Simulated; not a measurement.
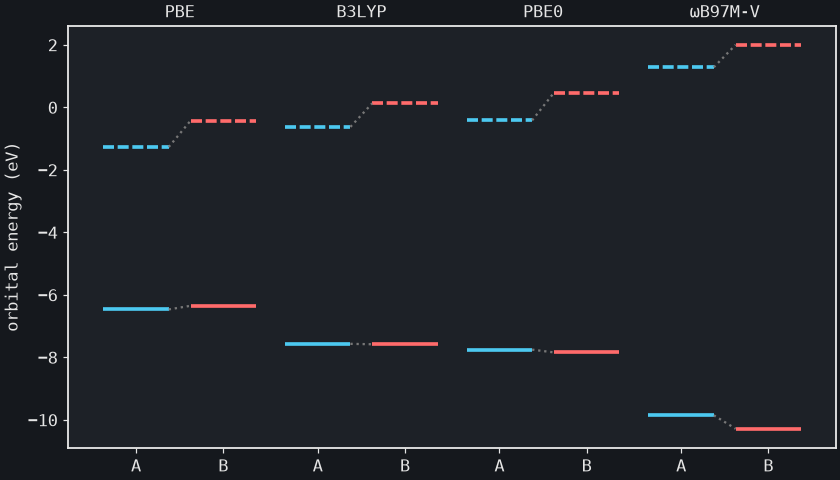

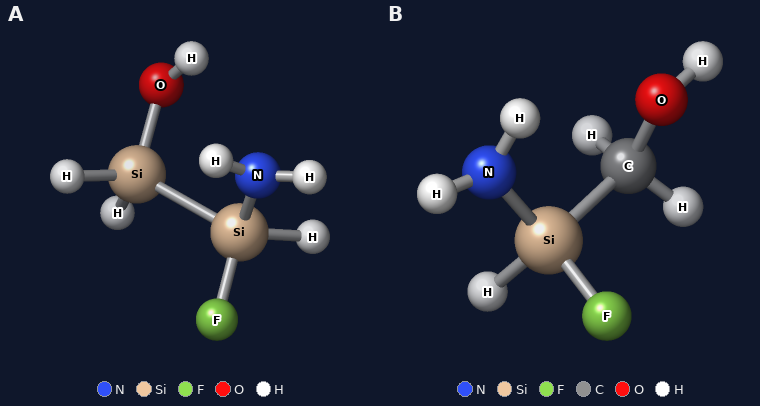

One change: A, Si₂NH₆OF (SMILES N[Si@@H](F)[SiH2]O), becomes B, CH₆FNOSi (SMILES N[Si@H](F)CO). SiH₃O (bound through Si) on Si is replaced by CH₃O (bound through C). HOMO (solid) and LUMO (dashed) computed in def2-TZVPP at PBE0-D4/def2-TZVP geometries, both minima by their frequencies, gas phase. Empty levels above zero depend strongly on the basis.

**What does the change do to HOMO and LUMO?**

PBE: the HOMO rises by 0.12 eV, the LUMO rises by 0.84 eV, and the separation goes from 5.20 to 5.92 eV. B3LYP: the HOMO hardly moves, the LUMO rises by 0.75 eV, and the separation goes from 6.94 to 7.71 eV. PBE0: the HOMO falls by 0.09 eV, the LUMO rises by 0.88 eV, and the separation goes from 7.34 to 8.31 eV. ωB97M-V: the HOMO falls by 0.43 eV, the LUMO rises by 0.72 eV, and the separation goes from 11.14 to 12.28 eV.

**Do the functionals agree on the effect?**

Not on every direction; the HOMO shift lies between −0.43 and 0.12 eV and the LUMO shift between 0.72 and 0.88 eV, while the separations themselves differ by up to 6.4 eV between functionals.

Note: one conformer of each flexible molecule.
